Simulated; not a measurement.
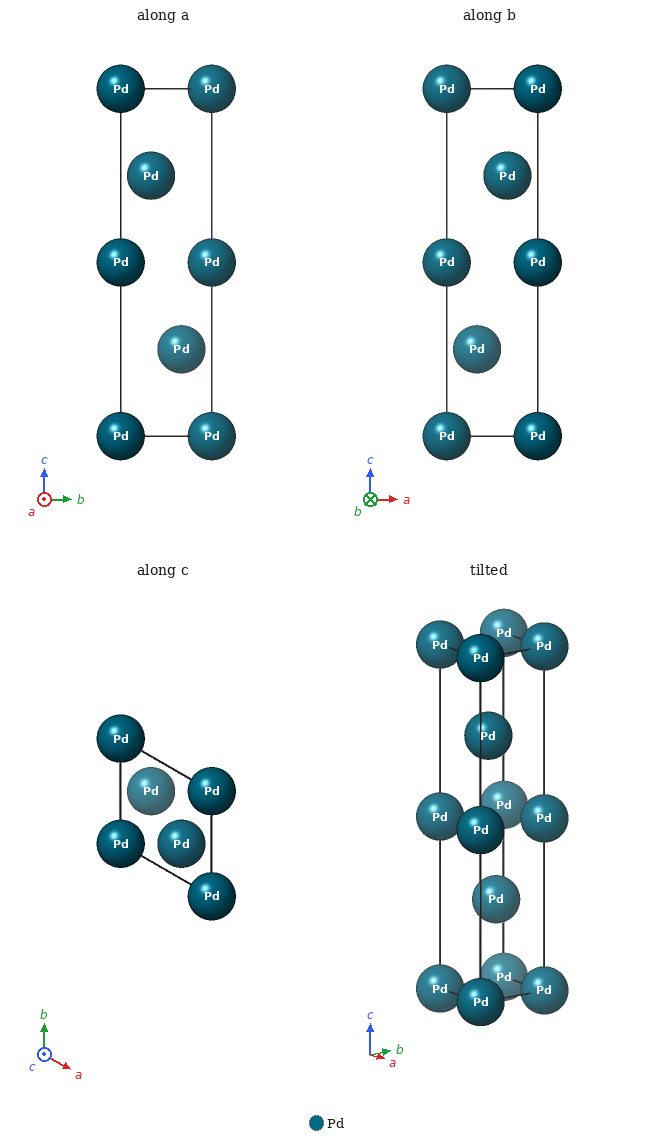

View along the a axis, along the b axis, along the c axis and slightly off an axis, drawn as a spheres-only model. The frame is the conventional unit cell; atoms at its boundary are shown with their periodic copies.

Lattice parameters: a = 2.841 Å, b = 2.841 Å, c = 9.387 Å, α = 90.00°, β = 90.00°, γ = 120.00°.

Question: Give the structure in the form of a table of Wyckoff sites.

Answer: Space group P6_3/mmc (No. 194).
| atom | site | x | y | z |
| --- | --- | --- | --- | --- |
| Pd | 2a | 0.0000 | 0.0000 | 0.0000 |
| Pd | 2c | 0.3333 | 0.6667 | 0.2500 |

The initial geometry was a structure type filled with this element by a generator (whether the element takes this form wasn't checked). Earlier steps of the study may have refined or changed the cell and positions. The program was used for an electronic-structure calculation on it.
